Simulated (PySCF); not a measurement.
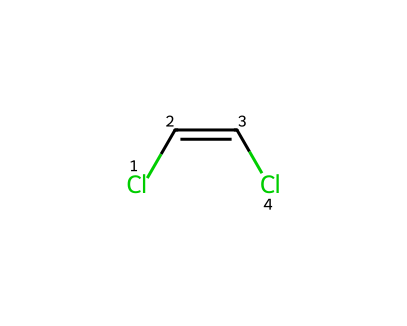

Skeletal drawing with numbered atoms; wedges and dashes mark any stereocentres. The configuration is that of a computed structure (PBE0-D3(BJ)/def2-SVP).

Give the R/S and E/Z labels.

C2=C3: Z.

Give a SMILES with the stereochemistry.

Cl/C=C\Cl

Timing: the PBE0-D3(BJ)/def2-SVP geometry optimisation behind this (6 atoms in its input) took 6.3 s of wall time on one thread (processor not recorded).
